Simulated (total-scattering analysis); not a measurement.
# Coordination and bond angles in amorphous Zr

Amorphous Zr at 300 K, in a periodic box of 600 atoms; classical molecular dynamics, EAM Zr potential (Mendelev and Ackland, Philos. Mag. Lett. 87, 349 (2007)). The density is 6.41 g/cm³. All curves are averages over 8.0 ps. How it was made: 600 atoms placed at random at 6.06 g/cm³, melted at 2870 K for 8 ps, cooled at 100 K/ps. So fast a quench leaves no time for crystals.

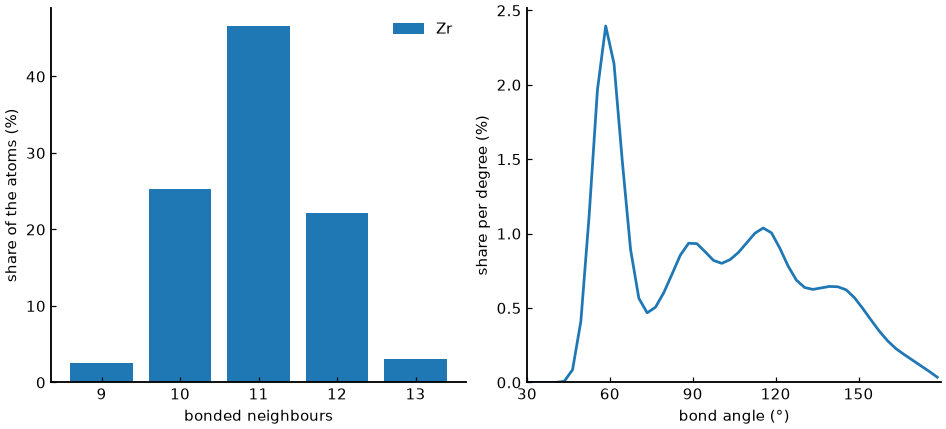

Two atoms count as bonded up to 3.78 Å for Zr–Zr, the first minimum of their pair function. 47 % of the Zr atoms have 11 neighbours (10.98 on average). The angles between two bonds at an atom cluster around 59° and 116°. An angle near 60° belongs to three atoms that are all neighbours of one another, as in dense packings.

Values given without a source come from calculations.

Measured cost: 48 s on 1 thread of Arm Neoverse V1, shared host (LAMMPS, dynamics of 37434 steps in all, Zr, 600 atoms).
